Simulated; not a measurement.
Cs₂VNiC₆N₆, 64 atoms, a = 10.63 Å, b = 10.63 Å, c = 10.63 Å, α = 90.00°, β = 90.00°, γ = 90.00°.

Space group Fm-3m; a structure generated by program, which may or may not match a known phase; the SCF solution may not be the lowest one; the program warned that another magnetic order may lie lower; spin-polarised.

Level of theory: DFT PBE, scalar-relativistic, plane waves, PAW.

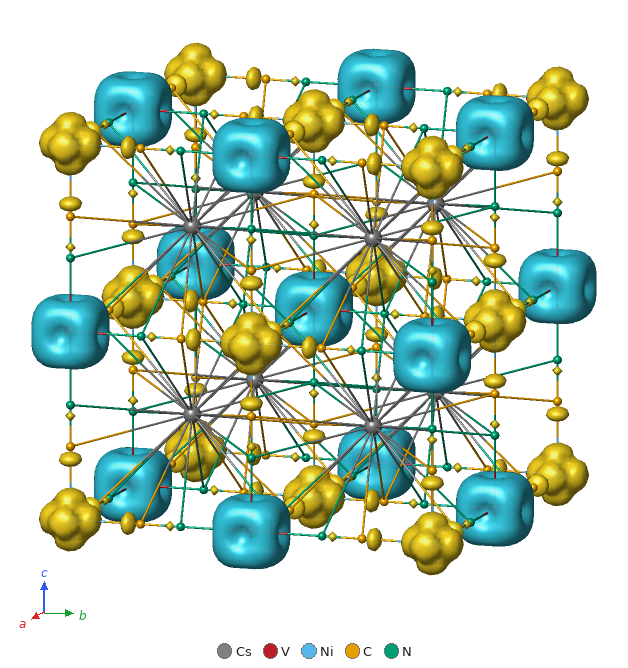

Cs₂VNiC₆N₆. Isosurfaces of the magnetisation density (up minus down) at +0.08 (yellow) and −0.08 e/Å³ (cyan), seen slightly off an axis. Sticks mark near contacts.

The density is the valence pseudo-density of a PAW calculation; it isn't the true density close to the nuclei.

### Describe the spin distribution.

The largest spin moments sit on V: −1.8 μB (×4); Ni: +1.3 μB (×4) in one cell of 64 atoms: ferrimagnetic (opposed moments on unlike sites) in this solution. The cell of the calculation (16 atoms) carries 1.0 μB of net spin moment.

Timing: the PBE cell relaxation behind this (16 atoms in its input) took 1.7 min of wall time on one thread of Intel Xeon 6975P-C (Granite Rapids), with a peak memory of 1.1 GiB. The host was shared, and the program was a development build.
